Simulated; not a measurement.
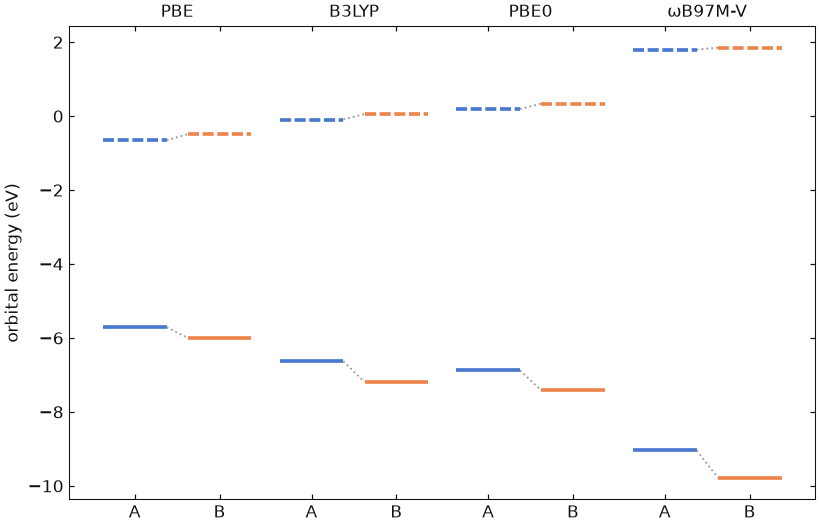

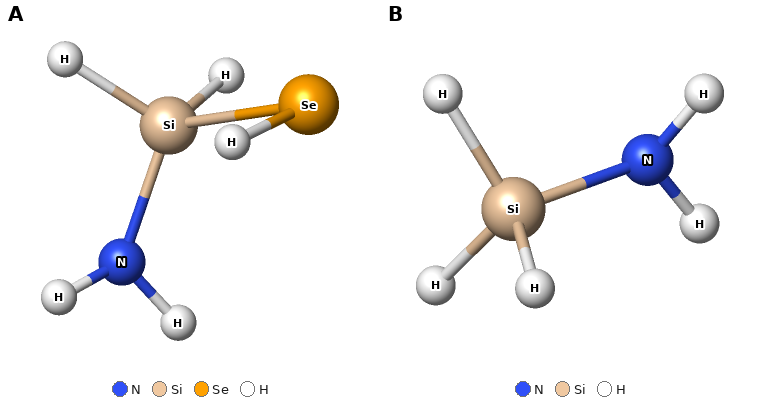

One change: A, SiNH₅Se (SMILES N[SiH2][SeH]), becomes B, SiNH₅ (SMILES N[SiH3]). SeH on Si is replaced by H. HOMO (solid) and LUMO (dashed) computed in def2-TZVPP at PBE0-D4/def2-TZVP geometries, both minima by their frequencies, gas phase. Empty levels above zero depend strongly on the basis.

What does the change do to HOMO and LUMO?

Answer. PBE: the HOMO falls by 0.29 eV, the LUMO rises by 0.17 eV, and the separation goes from 5.05 to 5.51 eV. B3LYP: the HOMO falls by 0.56 eV, the LUMO rises by 0.15 eV, and the separation goes from 6.54 to 7.25 eV. PBE0: the HOMO falls by 0.55 eV, the LUMO rises by 0.15 eV, and the separation goes from 7.07 to 7.76 eV. ωB97M-V: the HOMO falls by 0.74 eV, the LUMO rises by 0.05 eV, and the separation goes from 10.84 to 11.63 eV.

Do the functionals agree on the effect?

Answer. They agree on the direction for both levels; the HOMO shift lies between −0.74 and −0.29 eV and the LUMO shift between 0.05 and 0.17 eV, while the separations themselves differ by up to 6.1 eV between functionals.
